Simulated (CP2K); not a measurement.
# GeNH2Cl (SMILES [NH2][Ge][Cl]): GFN1-xTB

What is the energy difference between two shapes of GeNH2Cl at GFN1-xTB? 

Program for the calculation: CP2K 2026.2.

5 further runs of the same task are left out: 1 that didn't finish, 4 set aside as unsound or not needed.

## (1) The molecule

GeNH2Cl: 5 atoms, total charge 0, spin state singlet. SMILES: `[NH2][Ge][Cl]`. The shape comes from GFN2-xTB, which is rough for such elements, and wasn't checked as a minimum. This is one conformer, not always the lowest.

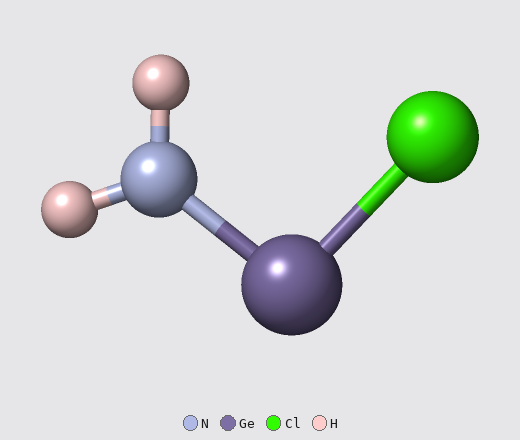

Viewed from a chosen angle; nitrogen light blue, germanium purple, chlorine green, hydrogen pink.

## (2) Energy and forces at GFN1-xTB

File mol.inp:

```
&FORCE_EVAL
    METHOD Quickstep
    &DFT
        &QS
            METHOD XTB
            EPS_DEFAULT 1.0E-10
            &XTB
                GFN_TYPE TBLITE
                &TBLITE
                    METHOD GFN1
                &END TBLITE
                CHECK_ATOMIC_CHARGES F
            &END XTB
        &END QS
        &POISSON
            PERIODIC NONE
            POISSON_SOLVER ANALYTIC
        &END POISSON
        &SCF
            SCF_GUESS ATOMIC
            EPS_SCF 1.0E-07
            MAX_SCF 150
            ADDED_MOS 2
            &DIAGONALIZATION
                ALGORITHM STANDARD
            &END DIAGONALIZATION
            &MIXING
                METHOD DIRECT_P_MIXING
                ALPHA 0.4
            &END MIXING
            &SMEAR ON
                METHOD FERMI_DIRAC
                ELECTRONIC_TEMPERATURE [K] 300
            &END SMEAR
        &END SCF
        &PRINT
            &MOMENTS
                PERIODIC F
                REFERENCE COM
                MAX_MOMENT 1
            &END MOMENTS
            &MO ON
                ENERGIES T
                OCCUPATION_NUMBERS T
                NDIGITS 6
                &EACH
                    QS_SCF 0
                &END EACH
                ADD_LAST NUMERIC
            &END MO
            &HIRSHFELD OFF
            &END HIRSHFELD
        &END PRINT
    &END DFT
    &SUBSYS
        &CELL
            ABC 13.3 12.3 11.9
            PERIODIC NONE
        &END CELL
        &COORD
            N      5.878395     6.502215     5.452370
            Ge     6.292915     5.001415     6.381170
            Cl     8.321055     5.582925     6.875720
            H      6.478415     7.298585     5.289720
            H      4.978945     6.663045     5.024280
        &END COORD
    &END SUBSYS
    &PRINT
        &FORCES ON
        &END FORCES
    &END PRINT
&END FORCE_EVAL

&GLOBAL
    PROJECT_NAME mol
    RUN_TYPE ENERGY_FORCE
    PRINT_LEVEL MEDIUM
&END GLOBAL
```

The run is started by

```
$ OMP_NUM_THREADS=1 cp2k.psmp -i mol.inp > mol.out 2>&1
```

The log of the run:

```text
CP2K| version string:                                       CP2K version 2026.2
 CP2K| Input file name                                                   mol.inp

 GLOBAL| Basis set file name                                           BASIS_SET
 GLOBAL| Potential file name                                           POTENTIAL
 GLOBAL| Coordinate file name                                      __STD_INPUT__
 GLOBAL| Method name                                                        CP2K
 GLOBAL| Project name                                                        mol
 GLOBAL| Run type                                                   ENERGY_FORCE
 GLOBAL| FFT library                                                       FFTW3
 GLOBAL| Diagonalization library                                       ScaLAPACK
 GLOBAL| Global print level                                               MEDIUM
 GLOBAL| Total number of message passing processes                             1
 GLOBAL| Number of threads for this process                                    1
 GLOBAL| CPU model name                                                  UNKNOWN

 CELL| Volume [angstrom^3]:                                          1946.721000
 CELL| Vector a [angstrom]:      13.300     0.000     0.000   |a| =    13.300000
 CELL| Vector b [angstrom]:       0.000    12.300     0.000   |b| =    12.300000
 CELL| Vector c [angstrom]:       0.000     0.000    11.900   |c| =    11.900000
 CELL| Angle (b,c), alpha [degree]:                                    90.000000
 CELL| Angle (a,c), beta  [degree]:                                    90.000000
 CELL| Angle (a,b), gamma [degree]:                                    90.000000
 CELL| Numerically orthorhombic:                                             YES
 CELL| Periodicity                                                          NONE

 GENERATE|  Preliminary Number of Bonds generated:                             0
 GENERATE|  Achieved consistency in connectivity generation.

                  #####   #####        #     #   #     #       #
                 #     # #     #      #    ##### #     #   # #####  ####
                 #     # #           #       #   ###   #       #   #    #
                 #     #  #####     #        #   #  #  #   #   #   ######
                 #   # #       #   #         #   #   # #   #   #   #
                 #    #  #     #  #          #   #  #  # # #   #    #   #
                  #### #  #####  #           #   ###   ##  #   #     ###

                                   GFN1-xTB
                                 Version 0.0

 xTB| Parameter file                                             xTB1_parameters
 xTB| Basis expansion STO-NG                                                   6
 xTB| Basis expansion STO-NG for Hydrogen                                      4
 xTB| Repulsive pair potential accuracy                               0.1000E-09
 xTB| Repulsive enhancement factor                                      0.000000
 xTB| Halogen interaction potential                                            T
 xTB| Halogen interaction potential cutoff radius                         20.000
 xTB| Nonbonded interactions                                                   F
 xTB| vdW potential type:                                              DFTD3(BJ)
 xTB| D3 Dispersion: Parameter                                         dftd3.dat
 xTB| Huckel constants ks kp kd                        1.850     2.250     2.000
 xTB| Huckel constants ksp k2sh                                  2.080     2.850
 xTB| Mataga-Nishimoto exponent                                            2.000
 xTB| Repulsion potential exponent                                         1.500
 xTB| Coordination number scaling kcn(s) kcn(p) kc     0.006    -0.003    -0.005
 xTB| Electronegativity scaling                                           -0.007
 xTB| Halogen potential scaling kxr kx2                          1.300     0.440
 xTB| SCC mixer:                                                       AUTO
 xTB| tblite accuracy:                                                 1.000E+00
 xTB| tblite SCC mixer damping:                                            0.400
 xTB| tblite SCC mixer iterations:                                           250
 xTB| tblite SCC mixer memory:                                               250
 xTB| tblite SCC mixer solver:                                         GVD
 xTB| tblite SCC mixer omega0:                                         1.000E-02
 xTB| tblite SCC mixer min weight:                                     1.000E+00
 xTB| tblite SCC mixer max weight:                                     1.000E+05
 xTB| tblite SCC mixer weight factor:                                  1.000E-02

 ATOMIC KIND INFORMATION

  1. Atomic kind: N                                     Number of atoms:       1

     Orbital Basis Set                                                 N _STO-6G

       Number of orbital shell sets:                                           2
       Number of orbital shells:                                               2
       Number of primitive Cartesian functions:                               12
       Number of Cartesian basis functions:                                    4
       Number of spherical basis functions:                                    4
       Norm type:                                                              3

     AE Potential information for                                       Nitrogen
       Gaussian exponent of the core charge distribution:               3.555556
       Electronic configuration (s p d ...):                       2   3   0   0

[... 114 lines left out ...]
 SCF WAVEFUNCTION OPTIMIZATION

  Step     Update method      Time    Convergence         Total energy    Change
  ------------------------------------------------------------------------------
     1 TBLite/Diag 0.40E+00    0.0     1.39179771        -9.9046589957 -9.90E+00
     2 TBLite/Diag 0.40E+00    0.0     1.49926550        -9.5677423026  3.37E-01
     3 TBLite/Diag 0.40E+00    0.0     0.70040945       -10.1162580377 -5.49E-01
     4 TBLite/Diag 0.40E+00    0.0     0.05005934       -10.1697980993 -5.35E-02
     5 TBLite/Diag 0.40E+00    0.0     0.10463103       -10.0701542002  9.96E-02
     6 TBLite/Diag 0.40E+00    0.0     0.61438842       -10.1040557772 -3.39E-02
     7 TBLite/Diag 0.40E+00    0.0     0.24484557       -10.2208737206 -1.17E-01
     8 TBLite/Diag 0.40E+00    0.0     0.05059898       -10.2350789599 -1.42E-02
     9 TBLite/Diag 0.40E+00    0.0     0.01449645       -10.2384537711 -3.37E-03
    10 TBLite/Diag 0.40E+00    0.0     0.00418270       -10.2388247842 -3.71E-04
    11 TBLite/Diag 0.40E+00    0.0     0.01937329       -10.2408720177 -2.05E-03
    12 TBLite/Diag 0.40E+00    0.0     0.01209138       -10.2416515110 -7.79E-04
    13 TBLite/Diag 0.40E+00    0.0     0.01432562       -10.2420864091 -4.35E-04
    14 TBLite/Diag 0.40E+00    0.0     0.00272108       -10.2421004237 -1.40E-05
    15 TBLite/Diag 0.40E+00    0.0     0.00082814       -10.2421005248 -1.01E-07
    16 TBLite/Diag 0.40E+00    0.0     0.00039442       -10.2421007198 -1.95E-07
    17 TBLite/Diag 0.40E+00    0.0     0.00004167       -10.2421007236 -3.78E-09
    18 TBLite/Diag 0.40E+00    0.0     0.00000339       -10.2421007236  6.09E-11
    19 TBLite/Diag 0.40E+00    0.0     0.00000710       -10.2421007236 -7.51E-11
    20 TBLite/Diag 0.40E+00    0.0     0.00000039       -10.2421007236 -1.88E-13
    21 TBLite/Diag 0.40E+00    0.0     0.00000004       -10.2421007236 -1.24E-14

  *** SCF run converged in    21 steps ***

  Core Hamiltonian energy:                                    -10.31329947069636
  Repulsive potential energy:                                   0.04975502222022
  Electrostatic energy:                                         0.02288380829343
  Self-consistent dispersion energy:                            0.00000000000000
  Non-self consistent dispersion energy:                       -0.00144008345006
  Correction for halogen bonding:                               0.00000000000000
  Electronic entropic energy:                                  -0.00000000000000
  Fermi energy:                                                -0.30243932354228

  Total energy:                                               -10.24210072363276
  Total energy (extrapolated to T->0):                        -10.24210072363276

 MULLIKEN POPULATION ANALYSIS

  # Atom   Element   Kind        Atomic population                    Net charge
       1     N          1                 5.512184                     -0.512184
       2     Ge         2                 3.638427                      0.361573
       3     Cl         3                 7.232652                     -0.232652
       4     H          4                 0.802621                      0.197379
       5     H          4                 0.814117                      0.185883
 # Total charge                          18.000000                     -0.000000

 TB_DIPOLE| Dipole type                                             non-periodic
 TB_DIPOLE| Ref. Point [Bohr]      12.88093913      10.14601173      12.08996860
 TB_DIPOLE| Moment [a.u.]          -0.88282728      -0.26775873      -0.20219078
 TB_DIPOLE| Moment [Debye]         -2.24392292      -0.68057475      -0.51391765
 TB_DIPOLE| Derivative [a.u.]       0.00000000       0.00000000       0.00000000

 MO| EIGENVALUES AND OCCUPATION NUMBERS
 MO|
 MO|  Index      Eigenvalue [a.u.]        Eigenvalue [eV]             Occupation
 MO|      1              -0.872140             -23.732143               2.000000
 MO|      2              -0.726073             -19.757440               2.000000
 MO|      3              -0.547766             -14.905483               2.000000
[... 22 lines of this table left out ...]
 MO|     26               0.543229              14.782022               0.000000
 MO| Sum:                                                              18.000000
 MO| E(Fermi):           -0.302439 a.u.         -8.229793 eV
 MO| Band gap:            0.119502 a.u.          3.251824 eV

 ENERGY| Total FORCE_EVAL ( QS ) energy [hartree]            -10.242100723632761

 FORCES| Atomic forces [hartree/bohr]
 FORCES|   Atom     x               y               z               |f|
 FORCES|      1 -2.05695190E-03  5.52133398E-03 -3.34904374E-03   6.77733532E-03
 FORCES|      2 -6.88969558E-03  1.76653721E-03 -3.65046894E-03   7.99465336E-03
 FORCES|      3  5.74080422E-03  1.86827240E-03  1.31045658E-03   6.17774808E-03
 FORCES|      4 -1.48159729E-03 -5.93192259E-03  2.29119209E-03   6.52934892E-03
 FORCES|      5  4.68744056E-03 -3.22422100E-03  3.39786400E-03   6.62670203E-03
 FORCES| Sum    -5.46437895E-17 -5.94142791E-17 -5.20417043E-18
 FORCES| Total atomic force                                       8.08893298E-17

 MEMORY| Estimated peak process memory [MiB]                                 143

 -------------------------------------------------------------------------------
 ----                             MULTIGRID INFO                            ----
 -------------------------------------------------------------------------------
 total grid count     :          3080              cutoff [a.u.]            1.00

 -------------------------------------------------------------------------------
 -                                                                             -
 -                                T I M I N G                                  -
 -                                                                             -
 -------------------------------------------------------------------------------
 SUBROUTINE                       CALLS  ASD         SELF TIME        TOTAL TIME
                                MAXIMUM       AVERAGE  MAXIMUM  AVERAGE  MAXIMUM
 CP2K                                 1  1.0    0.004    0.004    0.057    0.057
 qs_forces                            1  2.0    0.000    0.000    0.045    0.045
 qs_energies                          1  3.0    0.000    0.000    0.042    0.042
 scf_env_do_scf                       1  4.0    0.000    0.000    0.038    0.038
 scf_env_do_scf_inner_loop           21  5.0    0.002    0.002    0.038    0.038
 qs_scf_new_mos                      21  6.0    0.000    0.000    0.031    0.031
 cp_dbcsr_plus_fm_fm_t               23  7.9    0.000    0.000    0.019    0.019
 calculate_dm_sparse                 22  7.0    0.000    0.000    0.018    0.018
 dbcsr_multiply_generic              23  8.9    0.001    0.001    0.014    0.014
 make_m2s                            46  9.9    0.001    0.001    0.007    0.007
 qs_init_subsys                       1  2.0    0.002    0.002    0.007    0.007
 copy_dbcsr_to_fm                    43  7.4    0.000    0.000    0.006    0.006
 dbcsr_complete_redistribute         89  9.2    0.002    0.002    0.005    0.005
 qs_diis_b_step                      20  7.0    0.000    0.000    0.005    0.005
 eigensolver                         22  7.0    0.001    0.001    0.005    0.005
 -------------------------------------------------------------------------------

 -------------------------------------------------------------------------------
```

It took 0.44 s on 1 thread of Arm Neoverse N1, shared host; peak memory 0.14 GiB.

[end of part 1 of 2]
